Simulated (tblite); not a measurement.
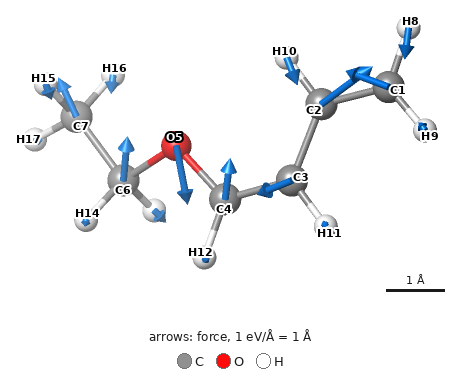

Starting geometry of C6H10O with the computed forces as blue arrows. Style: ball-and-stick. Shown at a tilt.

All numbers below come from GFN2-xTB geometry optimisation, gas phase in tblite. 

What follows when this structure is relaxed?

It isn't relaxed: the largest force vector, on a C atom, is 1.25 eV/Å. The final displacements have little in common with the starting forces (cosine between the two patterns 0.14). The O atom moves most after the best rigid fit: 0.27 Å. By element the largest moves are O 0.27 Å, H 0.22 Å, C 0.11 Å. Among the contacts that change: C–O 1.437 → 1.413 Å, C–C 1.351 → 1.330 Å, C–O 1.376 → 1.355 Å, C–H 1.093 → 1.076 Å. Among the angles between lasting bonds that change: C–O–C 111.8° → 116.4°, H–C–H 105.8° → 108.6°, C–C–H 118.1° → 115.3°. The energy falls by 8.64 kJ/mol in 63 geometry steps.
